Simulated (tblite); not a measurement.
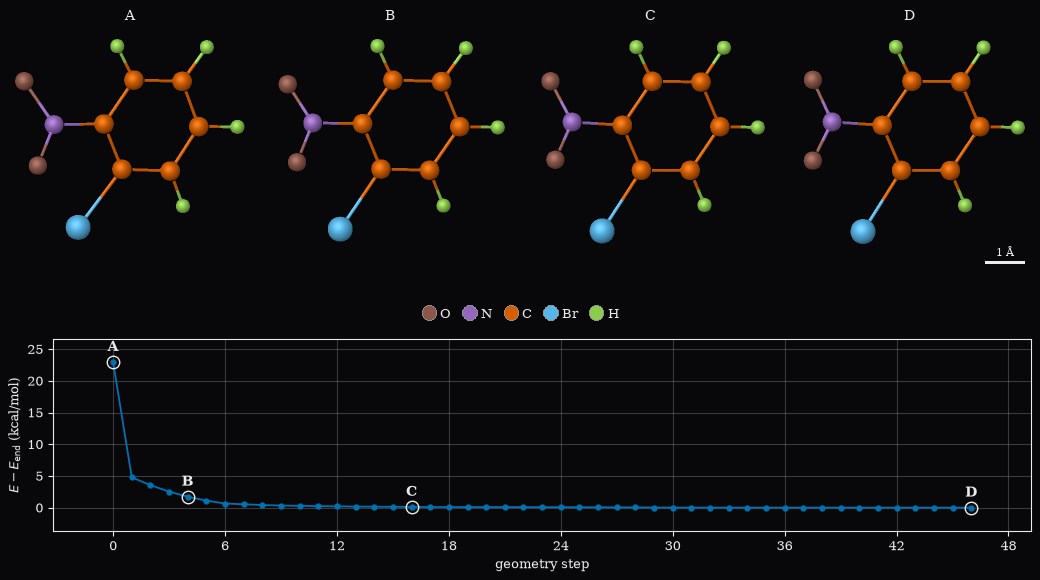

Frames of a relaxation of C$_{6}$H$_{4}$BrNO$_{2}$, marked on the history of the run. Style: ball-and-stick. Shown at a tilt.

These are results of tblite, GFN2-xTB geometry optimisation, gas phase, not measurements. 

**What happens along the run?**

The energy falls by 23.0 kcal/mol in 46 geometry steps. The atom that moves furthest after the best rigid fit is an O atom (0.26 Å). Largest moves by element: O 0.26 Å, Br 0.20 Å, N 0.11 Å, H 0.09 Å, C 0.07 Å. Near-neighbour distances that change, for instance: Br–O 2.503 → 2.824 Å, N–O 1.378 → 1.212 Å, N–O 1.263 → 1.209 Å, C–N 1.418 → 1.445 Å. Bond angles that change, for instance: N–C–C 117.0° → 122.9°, C–C–Br 118.3° → 123.0°, O–N–O 120.8° → 125.1°. From step 0 to 4: an O atom moves most (0.12 Å), energy −21.2 kcal/mol. From step 4 to 16: an O atom moves most (0.11 Å), energy −1.61 kcal/mol. From step 16 to 46: an O atom moves most (0.15 Å), energy −0.12 kcal/mol.
